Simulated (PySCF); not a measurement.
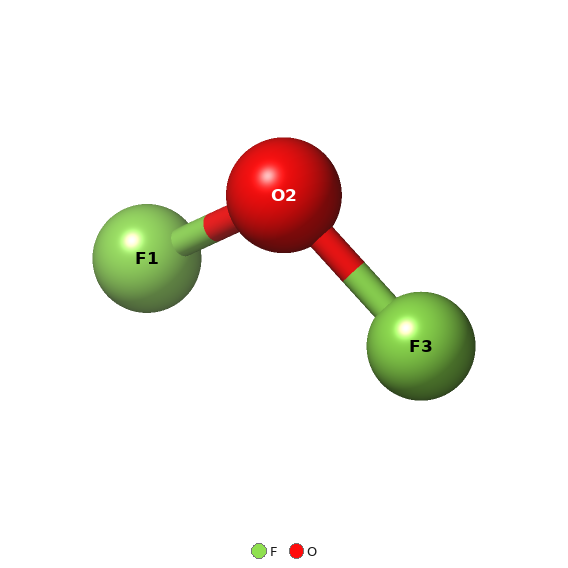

The geometry was computed by an optimisation with PBE0-D3(BJ)/def2-SVP. No frequency run is at hand to confirm it as a minimum. Properties computed with delta-SCF UKS HF, pcX-2 on the ionised atom, pcseg-1 elsewhere, spin-free X2C (PySCF 2.14.0).

Give the core-electron binding energies (to vacuum) of F1 1s, O2 1s.

```json
{"atom": "F1", "level": "1s", "binding energy (eV)": "694.2"}
{"atom": "O2", "level": "1s", "binding energy (eV)": "544.3"}
```

Time and hardware: the PySCF run behind this (3 atoms in its input) needed 2.2 s of wall time on one thread of Arm Neoverse N1, with a peak memory of 0.28 GiB. The host was shared with other jobs.
